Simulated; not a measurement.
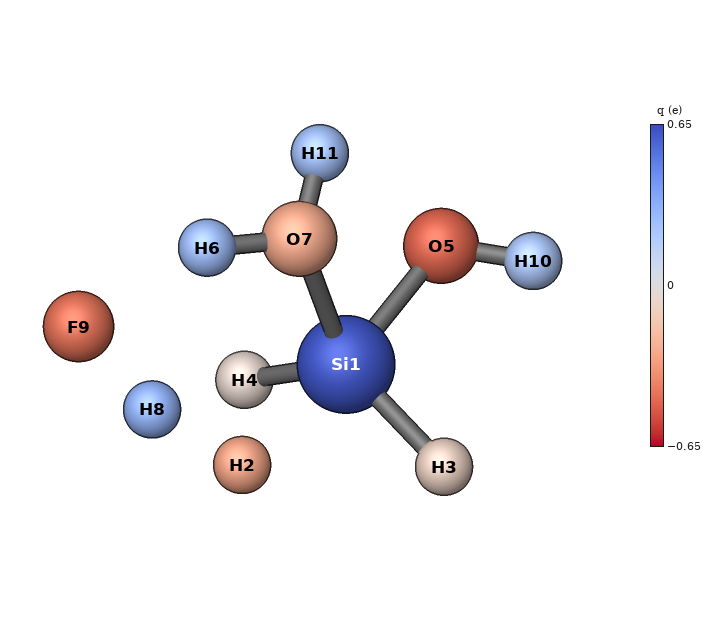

Atoms are coloured by their Mulliken charges. Geometry: start. Level of theory: RKS PBE0-D4/def2-SVP.

List the Mulliken charges.

```json
{"atom": "Si1", "value (e)": "0.61"}
{"atom": "H2", "value (e)": "−0.27"}
{"atom": "H3", "value (e)": "−0.08"}
{"atom": "H4", "value (e)": "−0.05"}
{"atom": "O5", "value (e)": "−0.46"}
{"atom": "H6", "value (e)": "0.24"}
{"atom": "O7", "value (e)": "−0.26"}
{"atom": "H8", "value (e)": "0.28"}
{"atom": "F9", "value (e)": "−0.43"}
{"atom": "H10", "value (e)": "0.19"}
{"atom": "H11", "value (e)": "0.23"}
```

Mulliken values depend strongly on the basis set and can even reverse the polarity of a bond.

Run time: the PBE0-D4/def2-SVP run behind this (11 atoms in its input) needed 43 s on 4 threads of Arm Neoverse V2. The host was shared, and the program was a development build.
